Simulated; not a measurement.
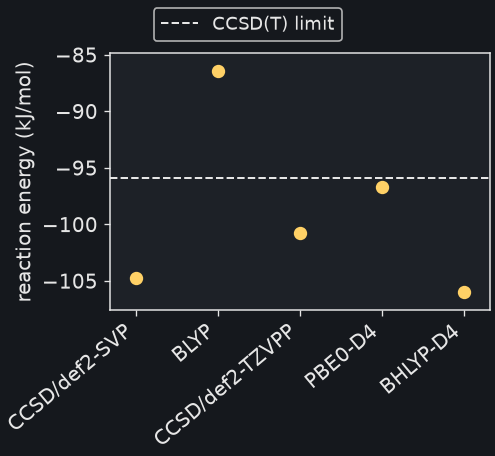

Electronic reaction energy of BNH₂BrCl (NB(Cl)Br) + Si₂SbH₆F ([F][Sb]([SiH3])[SiH3]) → BNH₂BrF (NB(F)Br) + Si₂SbH₆Cl ([SiH3][Sb]([SiH3])[Cl]) (SMILES in brackets) at several levels (functionals in def2-TZVPP unless a basis is named), isolated molecules at PBE0-D4 triple-zeta geometries, minima by their frequencies, no zero-point or thermal terms. The line is frozen-core CCSD(T) at the basis limit (MP2 extrapolated from triple and quadruple zeta, plus CCSD(T) less MP2 in a smaller set). No dispersion term is added to BLYP. The distance of CCSD/def2-SVP and CCSD/def2-TZVPP to the limit includes basis error. Core potentials past Kr.

Question: Which level comes closest to the line (CCSD(T) limit), and which misses most?

Answer: Closest PBE0-D4 (−96.7 kJ/mol), against −95.9 kJ/mol; farthest BHLYP-D4 (−106.0 kJ/mol).

Question: Give the values.

Answer:
```csv
level,kJ/mol,less CCSD(T) limit
CCSD/def2-SVP,−104.7,−8.8
BLYP,−86.4,9.5
CCSD/def2-TZVPP,−100.8,−4.8
PBE0-D4,−96.7,−0.8
BHLYP-D4,−106.0,−10.1
CCSD(T) limit,−95.9,0.0
```

Note: no scalar relativity up to krypton; outer-core shells are correlated without core-valence functions, which makes the correlated values less sure; spin-orbit coupling is left out, and with Sb it can shift these values.
